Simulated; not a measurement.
# Stack of 1T-PtSSe under 1T-ZnBr2, shifted by a third of the diagonal in a perpendicular field

Wanted: the out-of-plane response of the stack of 1T-PtSSe under 1T-ZnBr2, shifted by a third of the diagonal. A positive field points along +c.

Program: an electronic-structure code. Level of theory: plane-wave DFT, PBE-D3(BJ), built-in PAW. Results are calculated unless marked as measured.

### 1. Starting point

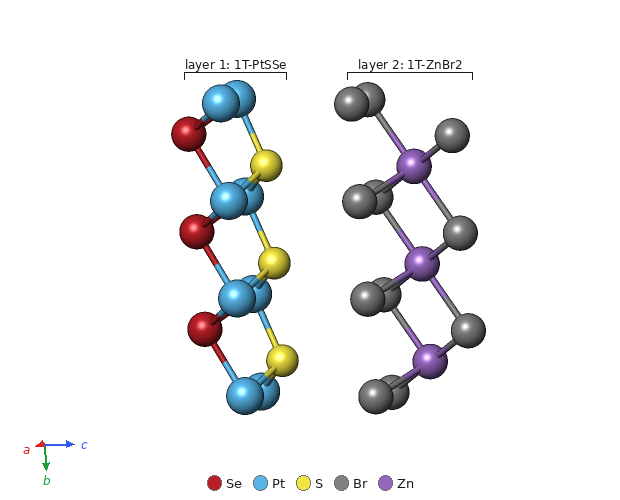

The starting structure, seen from the side, with the c axis across the page (selenium red, platinum blue, sulfur yellow, bromine grey, zinc purple). 1×3×1 cells are drawn. Bonds to atoms that aren't drawn are left out. Some periodic images of atoms are drawn too.

The cell holds 6 atoms: 1 Se, 1 Pt, 1 S, 2 Br and 1 Zn. Its edges and angles: a = 3.487 Å, b = 3.487 Å, c = 47.049 Å, α = 90.0°, β = 90.0°, γ = 120.0°. Regions: layer 1: 1T-PtSSe, 3 atoms (1 Se, 1 Pt and 1 S); layer 2: 1T-ZnBr2, 3 atoms (2 Br and 1 Zn). Vacuum lies along c.

### 2. Relaxation

The starting cell is a guess, so the in-plane lattice and the atoms are relaxed first, with the slab cut off from its images along the normal.

input.yaml

```yaml
crystal:
  lattice:
    - [3.487297, 0.0, 0.0]
    - [-1.7436485, 3.0200877925, 0.0]
    - [0.0, 0.0, 47.0490404153]
  atoms:
    - { symbol: Se, position: [0.6666666667, 0.3333333333, 0.4144611628] }
    - { symbol: Pt, position: [0.0, 0.0, 0.4405611735] }
    - { symbol: S, position: [0.3333333333, 0.6666666667, 0.4595717034] }
    - { symbol: Br, position: [0.0, 0.0, 0.525460401] }
    - { symbol: Zn, position: [0.3333333333, 0.6666666667, 0.5554996191] }
    - { symbol: Br, position: [0.6666666667, 0.3333333333, 0.5855388372] }
  periodic: [true, true, false]
kpoints:
  mp_grid: { grid: [12, 12, 1] }
hamiltonian:
  xc: pbe
  dispersion: d3bj
scf:
  occupations: { method: fermi_dirac, width: 0.05 }
  convergence: { dr2_threshold: 1.0e-09 }
relax:
  f_tol: 0.004
  max_steps: 90
  cell: {}
output:
  write_potential: true
  write_density: true
  volumetric_format: npy
```

Launch:

```
$ dft run input.yaml --threads 4 --pin off --max-ram 8192MiB --backend cpu --events-out ev --progress --plain --runs-dir out
```

Numbers of over 12 decimals in the logs are rounded to 6 here.

Output:

```text
Warning: relax.cell: scf.convergence.dr2_threshold = 1e-9 eV is looser than the 1.84180231914e-10 eV advised for a relaxation that steers and ends on the stress (1e-10 eV for each atom of the cell: 6, times the square of relax.cell.stress_2d_tol = 0.05 N/m over 18.0 Å (the atoms' height at the walk's start and 5 Å past either face), 2.770e-2 GPa, over a crystal's default 0.05). What an SCF threshold leaves in a stress goes as its square root, and in the free energy as the threshold itself, and one threshold admits the most on a small cell: [figures from the program's tests cut] Set scf.convergence.dr2_threshold to 1.84180231914e-10 eV or tighter. [rest of the remark cut]
Engine: dft, aarch64-unknown-linux-gnu
Pseudopotentials: kind: paw
Pseudopotential: Se, paw, valence charge 16, recommended cutoff 420 eV (normal), Se.paw
Pseudopotential: Pt, paw, valence charge 18, recommended cutoff 420 eV (normal), Pt.paw
Pseudopotential: S, paw, valence charge 6, recommended cutoff 420 eV (normal), S.paw
Pseudopotential: Br, paw, valence charge 7, recommended cutoff 420 eV (normal), Br.paw
Pseudopotential: Zn, paw, valence charge 12, recommended cutoff 420 eV (normal), Zn.paw
Functional definition: PBE
  parameter kappa = 0.804
  parameter beta = 0.066725
  exchange = pbe_x(kappa = kappa, mu = beta*pi^2/3)
  correlation = pbe_c(beta = beta)
Crystal: 6 atoms, lattice volume = 495.518 Å³
Basis set: ecut = 420 eV, 9643 PW (Γ), exchange–correlation on 48×48×640 points (8 copies of the dense FFT grid, shifted against one another)
Bands: 40, of which v1, the nominal top of the filled ones, is band 33 counted from 1 (32 counted from 0)
Symmetry: 6 space group operations
Space group: P3m1 (ITA 156), of the structure as read, at distance tolerance 7.9e-5 Å
k-points: 19 of 144 (time reversal used)
Non-local potential: Se, projectors of the file, l = 0: 2, l = 1: 2, l = 2: 3, l = 3: 1
Non-local potential: Pt, projectors of the file, l = 0: 3, l = 1: 2, l = 2: 2, l = 3: 1
Non-local potential: S, projectors of the file, l = 0: 2, l = 1: 2, l = 2: 2
Non-local potential: Br, projectors of the file, l = 0: 2, l = 1: 2, l = 2: 2
Non-local potential: Zn, projectors of the file, l = 0: 2, l = 1: 2, l = 2: 3, l = 3: 1
PAW form: soft (Blöchl's): semilocal exchange-correlation on the pseudo side does not see the compensation charge
PAW one-centre angular grid: Se, 590 points (default); XC on 64 Gauss nodes
PAW one-centre angular grid: Pt, 590 points (default); XC on 64 Gauss nodes
PAW one-centre angular grid: S, 110 points (default); XC on 64 Gauss nodes
PAW one-centre angular grid: Br, 110 points (default); XC on 64 Gauss nodes
PAW one-centre angular grid: Zn, 590 points (default); XC on 64 Gauss nodes
Initial density: superposition of atomic densities (neutral atoms: chi_scale 0, normalization atom), corrected by the library's trained network
Initial wavefunctions: pseudopotential atomic-orbital guess
Functional: x = pbe(κ = 0.804, μ = 0.219515), c = pbe(β = 0.066725)
SCF iter   1: F=—  HF=-27782.700850 eV  |F-HF|=—  |Δ(HF+E_count)|=         —  Δρ=2.01e-3  dr2=6.20e-2  ethr=1.77e-3  ⟨swp⟩=19.6  Hψ=6531  notcnv=0  defer=10
preconditioner: auto → Resta (q_TF=auto, 1.950 Å⁻¹)  ε∞=2.1  [insulator: Δε(μ)=1.225 eV  Ē_g=11.050 eV  σ=0.050 eV  W_gap=1.00  n_scr=28 (ndim 8)  ℏωp=11.6 eV  f_vac=0.749  D(μ)=0.00/eV (n_scr^D=0)  ε∞_Penn≈2.1  vacuum switching on, ρ_ref=8.9e-3 e/Å³]
SCF iter   2: F=—  HF=-27782.699920 eV  |F-HF|=—  |Δ(HF+E_count)|=   9.31e-4  Δρ=1.50e-3  dr2=6.51e-2  ethr=9.39e-5  ⟨swp⟩=4.3  Hψ=2136  notcnv=0  defer=32
SCF iter   3: F=—  HF=-27782.693639 eV  |F-HF|=—  |Δ(HF+E_count)|=   6.28e-3  Δρ=6.34e-4  dr2=8.14e-3  ethr=9.39e-5  ⟨swp⟩=3.5  Hψ=1284  notcnv=0  defer=32
SCF iter   4: F=—  HF=-27782.693260 eV  |F-HF|=—  |Δ(HF+E_count)|=   3.78e-4  Δρ=3.06e-4  dr2=6.21e-4  ethr=1.23e-5  ⟨swp⟩=2.8  Hψ=1442  notcnv=0  defer=31
SCF iter   5: F=—  HF=-27782.693296 eV  |F-HF|=—  |Δ(HF+E_count)|=   3.59e-5  Δρ=1.10e-4  dr2=4.66e-5  ethr=9.40e-7  ⟨swp⟩=3.2  Hψ=1619  notcnv=0  defer=31
SCF iter   6: F=—  HF=-27782.693344 eV  |F-HF|=—  |Δ(HF+E_count)|=   4.82e-5  Δρ=2.96e-5  dr2=5.16e-6  ethr=7.07e-8  ⟨swp⟩=3.3  Hψ=1823  notcnv=0  defer=31
SCF iter   7: F=—  HF=-27782.693453 eV  |F-HF|=—  |Δ(HF+E_count)|=   1.09e-4  Δρ=1.06e-5  dr2=6.06e-7  ethr=7.81e-9  ⟨swp⟩=3.1  Hψ=1558  notcnv=0  defer=31
SCF iter   8: F=—  HF=-27782.693454 eV  |F-HF|=—  |Δ(HF+E_count)|=   3.95e-7  Δρ=6.51e-6  dr2=1.87e-7  ethr=9.18e-10  ⟨swp⟩=3.3  Hψ=1632  notcnv=0  defer=31
SCF iter   9: F=—  HF=-27782.693454 eV  |F-HF|=—  |Δ(HF+E_count)|=   5.21e-9  Δρ=1.32e-6  dr2=7.26e-9  ethr=2.83e-10  ⟨swp⟩=3.0  Hψ=1424  notcnv=0  defer=31
SCF iter  10: F=-27782.693454 eV  HF=-27782.693454 eV  |F-HF|=5.85e-9  |Δ(HF+E_count)|=   2.10e-8  Δρ=4.98e-7  dr2=8.20e-10  ethr=1.52e-12  ⟨swp⟩=14.3  Hψ=7459  notcnv=0
SCF 1 converged in 10 iterations: F = -27782.693454 eV  dr2 = 8.20e-10
  greatest PAW one-centre occupation: 1.000 electrons in one spin orbital (limit 2), on the Pt atom at site 1 (counted from 0), in its partial waves of l = 0
relax step   1: F+E_penalty+E_count = -27782.69345382 eV  Δ(F+E_penalty+E_count) = +0.000e0 eV  max|allowed force component| = 5.885e0 eV/Å  Δτ_max = 0.0000 Å  P = +32.077 N/m  Ω = 495.518 Å³  fix = [c, alpha, beta]  reactions: c +0.000 N/m  (10 SCF iters, accepted)
Crystal: 6 atoms, lattice volume = 510.363 Å³
Basis set: ecut = 420 eV, 9895 PW (Γ), exchange–correlation on 48×48×640 points (8 copies of the dense FFT grid, shifted against one another)
Initial density: handed on by an earlier stage of this run
Initial wavefunctions: those handed on with the density
iter 1 solved again at ethr=3.05e-4 eV; its pass at ethr=3.10e-3 eV (dr2=2.01e-1 eV) is discarded
SCF iter   1: F=—  HF=-27784.436549 eV  |F-HF|=—  |Δ(HF+E_count)|=         —  Δρ=5.99e-3  dr2=2.02e-1  ethr=3.05e-4  ⟨swp⟩=4.0  Hψ=5358  notcnv=0
preconditioner: auto → Resta (q_TF=auto, 1.940 Å⁻¹)  ε∞=2.2  [insulator: Δε(μ)=1.150 eV  Ē_g=10.428 eV  σ=0.050 eV  W_gap=1.00  n_scr=28 (ndim 8)  ℏωp=11.4 eV  f_vac=0.744  D(μ)=0.00/eV (n_scr^D=0)  ε∞_Penn≈2.2  vacuum switching on, ρ_ref=7.9e-3 e/Å³]
SCF iter   2: F=—  HF=-27784.435928 eV  |F-HF|=—  |Δ(HF+E_count)|=   6.21e-4  Δρ=4.08e-3  dr2=3.41e-1  ethr=3.05e-4  ⟨swp⟩=4.6  Hψ=1948  notcnv=0  defer=18
SCF iter   3: F=—  HF=-27784.410691 eV  |F-HF|=—  |Δ(HF+E_count)|=   2.52e-2  Δρ=2.62e-3  dr2=6.97e-2  ethr=3.05e-4  ⟨swp⟩=4.5  Hψ=1550  notcnv=0  defer=35
[...]
relax step   8: F+E_penalty+E_count = -27784.75498546 eV  Δ(F+E_penalty+E_count) = -3.446e-5 eV  max|allowed force component| = 2.610e-3 eV/Å  Δτ_max = 0.0024 Å  P = -0.001 N/m  Ω = 548.647 Å³  energy of the carried Pulay correction = -4.402e-3 eV  fix = [c, alpha, beta]  reactions: c -0.000 N/m  (9 SCF iters, accepted)
[...]
relax step   9: F+E_penalty+E_count = -27784.75499493 eV  Δ(F+E_penalty+E_count) = -9.477e-6 eV  max|allowed force component| = 8.956e-4 eV/Å  Δτ_max = 0.0045 Å  P = -0.003 N/m  Ω = 548.703 Å³  energy of the carried Pulay correction = -4.407e-3 eV  fix = [c, alpha, beta]  reactions: c -0.000 N/m  (8 SCF iters, accepted)
Basis set: ecut = 420 eV, 10669 PW (Γ), exchange–correlation on 50×50×640 points (8 copies of the dense FFT grid, shifted against one another)
Initial wavefunctions: pseudopotential atomic-orbital guess (no wavefunctions were taken with the density)
iter 1 solved again at ethr=1.08e-6 eV; its pass at ethr=3.10e-3 eV (dr2=7.16e-4 eV) is discarded
SCF iter   1: F=—  HF=-27784.742639 eV  |F-HF|=—  |Δ(HF+E_count)|=         —  Δρ=3.58e-4  dr2=2.31e-5  ethr=1.08e-6  ⟨swp⟩=4.7  Hψ=8672  notcnv=0
preconditioner: auto → Resta (q_TF=auto, 1.917 Å⁻¹)  ε∞=2.2  [insulator: Δε(μ)=1.399 eV  Ē_g=9.992 eV  σ=0.050 eV  W_gap=1.00  n_scr=28 (ndim 8)  ℏωp=11.0 eV  f_vac=0.739  D(μ)=0.00/eV (n_scr^D=0)  ε∞_Penn≈2.2  vacuum switching on, ρ_ref=7.2e-3 e/Å³]
SCF iter   2: F=—  HF=-27784.753231 eV  |F-HF|=—  |Δ(HF+E_count)|=   1.06e-2  Δρ=1.87e-4  dr2=1.39e-5  ethr=3.50e-8  ⟨swp⟩=3.5  Hψ=1865  notcnv=0
SCF iter   3: F=—  HF=-27784.757279 eV  |F-HF|=—  |Δ(HF+E_count)|=   4.05e-3  Δρ=7.02e-5  dr2=3.21e-6  ethr=2.10e-8  ⟨swp⟩=2.5  Hψ=1410  notcnv=0  defer=2
SCF iter   4: F=—  HF=-27784.758413 eV  |F-HF|=—  |Δ(HF+E_count)|=   1.13e-3  Δρ=1.64e-5  dr2=7.84e-6  ethr=4.86e-9  ⟨swp⟩=3.2  Hψ=1731  notcnv=0  defer=3
SCF iter   5: F=—  HF=-27784.758440 eV  |F-HF|=—  |Δ(HF+E_count)|=   2.61e-5  Δρ=7.19e-6  dr2=4.16e-7  ethr=4.86e-9  ⟨swp⟩=2.0  Hψ=949  notcnv=0  defer=4
SCF iter   6: F=—  HF=-27784.758455 eV  |F-HF|=—  |Δ(HF+E_count)|=   1.60e-5  Δρ=3.46e-6  dr2=7.32e-8  ethr=6.30e-10  ⟨swp⟩=2.4  Hψ=1124  notcnv=0  defer=4
SCF iter   7: F=—  HF=-27784.758459 eV  |F-HF|=—  |Δ(HF+E_count)|=   4.01e-6  Δρ=1.50e-6  dr2=1.06e-8  ethr=1.11e-10  ⟨swp⟩=2.5  Hψ=1271  notcnv=0  defer=4
SCF iter   8: F=—  HF=-27784.758461 eV  |F-HF|=—  |Δ(HF+E_count)|=   1.20e-6  Δρ=7.08e-7  dr2=1.01e-9  ethr=1.52e-12  ⟨swp⟩=19.4  Hψ=7588  notcnv=0
iter 9 met the thresholds in force, and the SCF goes on: an eigenvalue changes by 1.90 meV, over its tolerance of 1.07 meV (output.eigenvalues, Limitations)
SCF iter   9: F=-27784.758462 eV  HF=-27784.758462 eV  |F-HF|=4.18e-8  |Δ(HF+E_count)|=   8.83e-7  Δρ=1.14e-7  dr2=1.20e-10  ethr=1.52e-12  ⟨swp⟩=15.1  Hψ=5873  notcnv=0
iter 10 met the thresholds in force, and the SCF goes on: an eigenvalue changes by 2.88 meV, over its tolerance of 1.03 meV (output.eigenvalues, Limitations)
SCF iter  10: F=-27784.758462 eV  HF=-27784.758462 eV  |F-HF|=2.47e-9  |Δ(HF+E_count)|=   3.96e-8  Δρ=4.55e-8  dr2=2.32e-11  ethr=1.00e-12  ⟨swp⟩=9.8  Hψ=5083  notcnv=0
Mixer restart at iter 10: flushing history
SCF iter  11: F=-27784.758462 eV  HF=-27784.758462 eV  |F-HF|=7.89e-10  |Δ(HF+E_count)|=   2.64e-9  Δρ=1.20e-7  dr2=7.18e-10  ethr=1.00e-12  ⟨swp⟩=8.9  Hψ=5205  notcnv=0
SCF 10 converged in 11 iterations: F = -27784.758462 eV  dr2 = 7.18e-10
relax step  10: F+E_penalty+E_count = -27784.75846159 eV  Δ(F+E_penalty+E_count) = -3.467e-3 eV  max|allowed force component| = 2.055e-3 eV/Å  Δτ_max = 0.0000 Å  P = -0.011 N/m  Ω = 548.703 Å³  fix = [c, alpha, beta]  reactions: c -0.000 N/m  stress off target by 1.13e-2 N/m on what of the cell is left free  SCF on the basis re-selected at this cell (its energy is not comparable with the rows above)  (11 SCF iters)
basis re-selected at this cell: Δ(F+E_penalty+E_count) = -3.467e-3 eV, ΔP = -0.009 N/m vs the last step (what re-selecting the basis moved, of the pressure what is left beyond the Pulay correction that the steps carried, after the strain that the cell walked since its last selection, with what the two solves' SCF thresholds leave and, on support functions, any second-order correction that the steps lacked; it is no measure of the basis error at this ecutwfc). The dense FFT grid was sized anew with the basis: this SCF ran on 25×25×320 points, the steps before it on 24×24×320, so part of this shift can come from that change (see relax.cell in the input reference). [rest of the remark cut]
SCF converged after 11 iterations
an eigenvalue changed by more than its tolerance at an iteration that met the thresholds in force, so the SCF went on 2 times, its first undamped step at iteration 10: the last check found none over its tolerance
Free energy (F): -27784.758462 eV
Harris-Foulkes:  -27784.758462 eV  (|F-HF|=7.89e-10)
Internal energy: -27784.758461 eV  (E = F + TS)
E sigma→0 (E₀):  -27784.758461 eV
Entropy (-TS):   -0.000000 eV (-0.000 meV/atom)
Fermi energy:    -5.040289 eV
--- Per-component energies (eV) ---
  E_band       = -1629.578067
  E_kinetic    = 1258.716368
  E_local      = -284331.464225  (includes V_loc(G=0)·N_el)
  E_nonlocal   = 391.458180
  E_hartree    = 141149.833198
  E_xc         = -1127.266799
  E_vxc        = -745.071533  (∫ρ·V_xc dr)
  E_paw        = -18291.411339  (= ΣΔE_a)
  E_vpaw       = -502.876061  (= ΣTr[D̂ρ^β])
  E_aug_tail   = -0.000745  (compensation charges beyond the density's cutoff)
  E_ewald      = 133167.130486
  E_disp       = -1.753587  (pairwise vdW)
  E_smearing   = -0.000000  (= −TS)
  E_closure    = 0.000000  (closes the sum)
  Σ components = -27784.758462   (vs F -27784.758462, Δ=0.00e0)
--- Forces (eV/Å), atoms counted from 1 ---
  atom   1  Se     0.00000000     0.00000000     0.00137902
  atom   2  Pt    -0.00000000    -0.00000000    -0.00004387
  atom   3  S     -0.00000000    -0.00000000    -0.00146027
  atom   4  Br    -0.00000000    -0.00000000     0.00205418
  atom   5  Zn     0.00000000     0.00000000    -0.00017657
  atom   6  Br     0.00000000     0.00000000    -0.00175468
  max |Σ_I F_I| component: 2.19e-6 eV/Å
--- 2D stress c σ (N/m, compression-positive) ---
       -0.011299       0.000000       0.000000
        0.000000      -0.011299       0.000000
        0.000000       0.000000      -0.000000
  P = ½ c Tr σ = -0.0113 N/m
--- Band table (eV; the first three rows and the last of 19) ---
  k-point 0: bands = [... 29 lower, -6.5524, -6.2638, -6.1147, -6.1147, -2.8864, -2.8864, -2.7077, -1.0864, ... 3 higher]
  k-point 1: bands = [... 29 lower, -6.5481, -6.3497, -6.0951, -5.8857, -3.3445, -3.0009, -2.4402, -0.9049, ... 3 higher]
  k-point 2: bands = [... 29 lower, -6.5855, -6.2984, -6.1277, -5.7619, -4.1120, -3.2109, -2.0437, -0.4882, ... 3 higher]
  k-point 18: bands = [... 29 lower, -7.3560, -7.2591, -6.9459, -6.6915, -4.2610, -3.7826, -2.2979, 0.4166, ... 3 higher]
  the weakly bound empty levels are not read free of the cell's end (no_gap_told)
--- Relaxed structure (9 steps of the walk, 8 accepted, 1 SCFs on fresh bases) ---
  F+E_penalty+E_count = -27784.75846159 eV   max|allowed force component| = 2.055e-3 eV/Å   (the final SCF, on the basis selected at the relaxed cell)
  cell:  # Å, volume = 548.7032 Å³
    - [3.669679, 0, 0]
    - [-1.834839, 3.178035, 0]
    - [0, 0, 47.0490404153]
  atoms:
    - { symbol: Se, position: [0.666667, 0.333333, 0.408226] }
    - { symbol: Pt, position: [-4.187000360674928e-18, 0, 0.436368] }
    - { symbol: S, position: [0.333333, 0.666667, 0.461647] }
    - { symbol: Br, position: [6.057650012120449e-19, 0, 0.526067] }
    - { symbol: Zn, position: [0.333333, 0.666667, 0.558244] }
    - { symbol: Br, position: [0.666667, 0.333333, 0.590541] }
```

Wall time 3.9 min (4 threads of Arm Neoverse N1, shared host); peak memory 1.1 GiB; 15 min of CPU time.

The steps of the relaxation:

```
step  energy less that of the first step (eV)  largest force component (eV/Å)  volume (Å³)
   1                                   0.0000                          5.8851       495.52
   2                                  -1.7110                          1.5114       510.36
   3                                  -2.0218                          0.4637       535.05
   4                                  -2.0506                          0.1676       549.04
   5                                  -2.0610                          0.0340       549.30
   6                                  -2.0615                          0.0167       548.69
   7                                  -2.0615                          0.0487       548.59
   8                                  -2.0615                          0.0026       548.65
   9                                  -2.0615                          0.0009       548.70
 10*                                  -2.0650                          0.0021       548.70
```

Relaxation steps marked * repeat the geometry before them on a plane-wave basis chosen anew for their cell, so energy and pressure can jump there. Relaxation step 7 was tried and not accepted.

The run keeps the 6 symmetry operations that it works with, so distortions that break them were not tested.

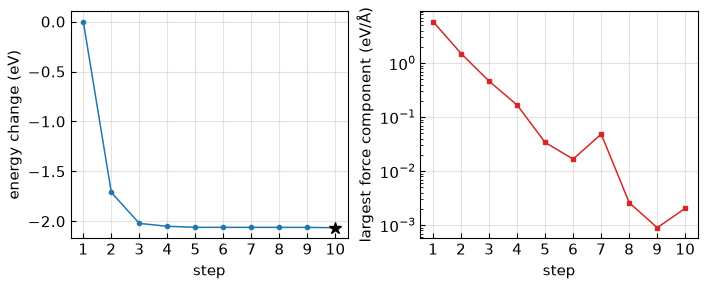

Energy and largest force along the relaxation. Stars mark steps on a basis chosen anew.

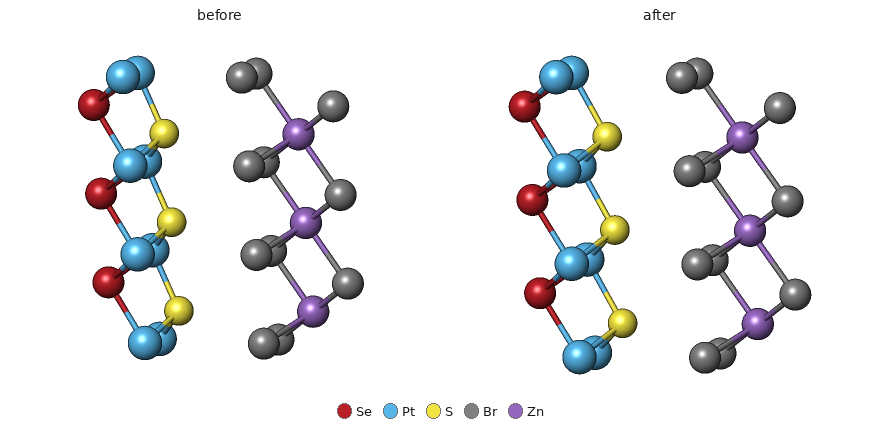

Before and after, at one scale. Bonds to atoms that aren't drawn are left out.

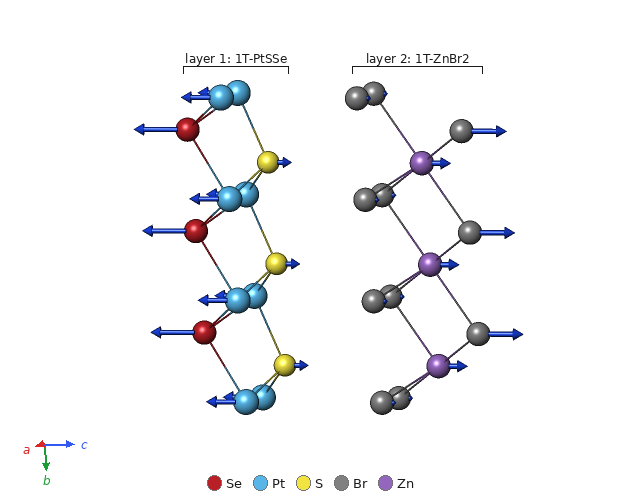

Displacements in the relaxation, exaggerated, measured against the changing cell; the longest in the cell stands for 0.29 Å. Bonds to atoms that aren't drawn are left out. 1×3×1 cells are drawn. Some periodic images of atoms are drawn too.

```
cell as run  before  after  change
      a (Å)   3.487  3.670  +5.2 %
      b (Å)   3.487  3.670  +5.2 %
```

The atoms that moved most (Å, along periodic axes as changes of fractional coordinates times the final cell, across vacuum about the mean position):

```
atom     dx     dy      dz  length
 Se1  0.000  0.000  -0.293   0.293
 Br6  0.000  0.000   0.235   0.235
 Pt2  0.000  0.000  -0.197   0.197
 Zn5  0.000  0.000   0.129   0.129
  S3  0.000  0.000   0.098   0.098
 Br4  0.000  0.000   0.029   0.029
```

The relaxed structure:

```xyz
6
Lattice="3.6697 0.0000 0.0000 -1.8348 3.1780 0.0000 0.0000 0.0000 47.0490" Properties=species:S:1:pos:R:3
Se    1.8348    1.0593   19.2067
Pt    0.0000    0.0000   20.5307
S     0.0000    2.1187   21.7200
Br    0.0000    0.0000   24.7509
Zn    0.0000    2.1187   26.2648
Br    1.8348    1.0593   27.7844
```

The lattice constant a goes from 3.487 to 3.670 Å.

[end of part 1 of 2]

[Logs are printed without paths, hosts, clocks, repeated set-up lines and the standing remarks that a program may print on its own settings, such as how far it seeks lower states.]

[Hosts, paths, dates, database ids (printed as entryN), source tags and the programs' standing remarks are cut or masked in the printed files.]

[Maps of the electrostatic potential energy from the program leave out the sawtooth potential of an applied field or a dipole correction, so their vacuum need not be flat; planar profiles and work functions include it.]
